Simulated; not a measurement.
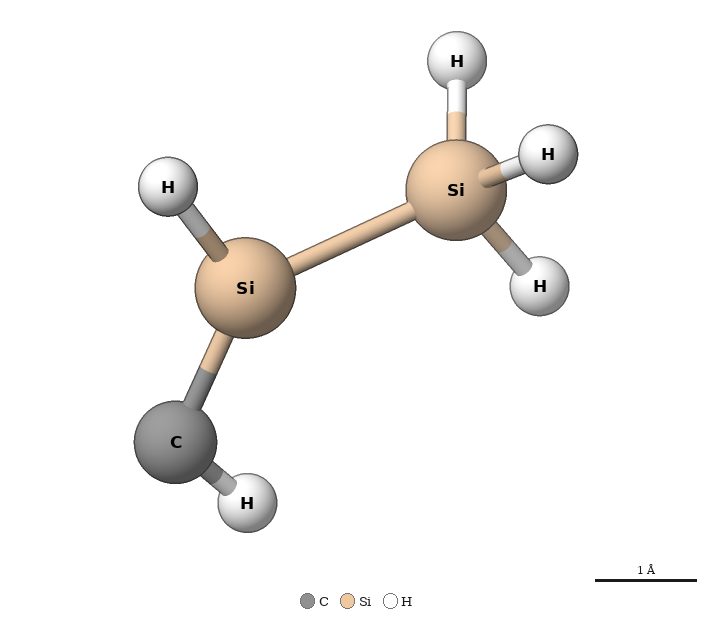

State: charge −1, singlet. The geometry was computed by an optimisation with PBE-D4/def2-SVPD. No frequency run is at hand to confirm it as a minimum.

Question: What is the molecular formula?

Answer: CH5Si2(-), 8 atoms: 1 carbon, 5 hydrogen and 2 silicon.

Question: Which point group does it belong to?

Answer: Cs.

Question: How many atoms are distinct by symmetry?

Answer: 7: 1 C, 1 Si, 1 Si, 1 H, 1 H, 2 H, 1 H.

Question: Count the bonded pairs by element.

Answer: 4 Si–H, 1 C–Si, 1 Si–Si, 1 C–H. Sticks follow a distance rule.

The calculation behind this (8 atoms in its input) took 16 s (wall time) on 2 threads of Arm Neoverse V1. The host was shared, so the time is rough. The program was a development build.
